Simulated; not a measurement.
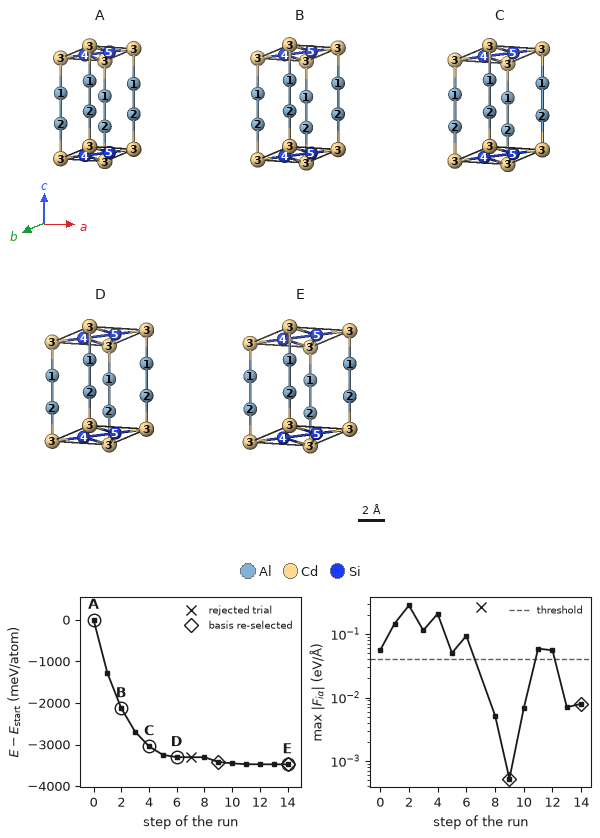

Frames of a relaxation of solid Al₂CdSi₂ (a generated structure, set up in P6/mmm) (coarse preliminary run), marked on the history of the run. The picture is a ball-and-stick view of the cell of the calculation, seen from a free direction.

Computed with DFT PBE, scalar-relativistic, plane waves, PAW.

The input:
```yaml
crystal:
  lattice:
    - [3.46988847, 0.0, 0.0]
    - [-1.73494423, 3.00501156, 0.0]
    - [0.0, 0.0, 8.32191472]
  atoms:
    - { symbol: Al, position: [0.0, 0.0, 0.6509187] }
    - { symbol: Al, position: [0.0, 0.0, 0.3490813] }
    - { symbol: Cd, position: [0.0, 0.0, 0.0] }
    - { symbol: Si, position: [0.33333333, 0.66666667, 0.0] }
    - { symbol: Si, position: [0.66666667, 0.33333333, 0.0] }
basis:
  ecutwfc: 420
kpoints:
  mp_grid: { grid: [6, 6, 2] }
hamiltonian:
  xc: pbe
scf:
  occupations: { method: gaussian, width: 0.1 }
  lower_state_search: "off"
output:
  forces: true
  stress: true
  eigenvalues: true
relax:
  adjacent_minimum: "off"
  f_tol: 0.04
  max_steps: 70
  cell: { stress_tol: 0.4 }
```

Run as
```bash
dft run input.yaml --threads 1 --pin off --max-ram 2048MiB --backend cpu --events-out ev --progress --plain --runs-dir out
```

Question: Describe the path.

Answer: The largest moves relative to the cell, 0.13 Å, are those of Al1 and Al2. Al2 goes along −c. Si and Cd stay in place. Cell: a = b 3.470 → 4.722 Å (+36.1 %), c 8.322 → 8.160 Å (−1.9 %). Volume +81.6 %. Among the contacts that change: Cd3–Si4 2.003 → 2.726 Å, Si4–Si5 2.003 → 2.726 Å, Al1–Al2 2.512 → 2.715 Å, Al1–Cd3 2.905 → 2.722 Å. The space group stays P6/mmm (No. 191). After 11 accepted moves (14 points after the start) the energy has fallen by 3476 meV per atom. The largest force component goes from 0.056 to 0.008 eV/Å. Pressure: 102.51 GPa at the start and 0.01 GPa at the end. The line search rejected the trial step at point 7 of the run, counted from 0. The SCF was repeated twice at an unchanged geometry on a basis and grid sized afresh for the cell, which shifted the energy by 113 meV per atom at most. Energy changes below include the shifts from bases selected anew. From step 0 to 2: volume +21.7 %, energy −2128 meV per atom. From step 2 to 4: Al atoms move most (0.07 Å), volume +17.9 %, energy −914 meV per atom. From step 4 to 6: Al atoms move most (0.03 Å), volume +13.9 %, energy −261 meV per atom. From step 6 to 14: Al atoms move most (0.03 Å), volume +11.1 %, energy −172 meV per atom.

```csv
step,"E − E(0), meV/atom","largest force component, eV/Å","pressure, GPa","volume, Å³/atom",note
0,0.00,0.0559,102.51,17.355,
1,-1284.35,0.1467,64.58,19.182,
2,-2128.23,0.2837,40.22,21.117,
3,-2692.62,0.1148,23.86,23.096,
4,-3042.48,0.2093,13.77,24.902,
5,-3247.52,0.0506,6.40,26.472,
6,-3303.46,0.0942,-0.33,28.359,
7,-3301.58,0.2670,0.37,27.714,rejected
8,-3304.27,0.0052,0.11,28.025,
9,-3417.45,0.0005,4.73,28.025,"same geometry, new basis"
10,-3451.66,0.0068,2.62,29.262,
11,-3472.16,0.0591,0.55,31.104,
12,-3474.75,0.0556,-0.25,31.787,
13,-3475.11,0.0070,0.02,31.518,
14,-3475.82,0.0080,0.01,31.518,"same geometry, new basis"
```

Limits of the set-up: the k-point mesh may be coarse for a cell with partly filled bands.

The PBE cell relaxation behind this (5 atoms in its input) needed 72 s (wall time) on one thread of Arm Neoverse N1, with a peak memory of 0.4 GiB. The host was shared, and the program was a development build.
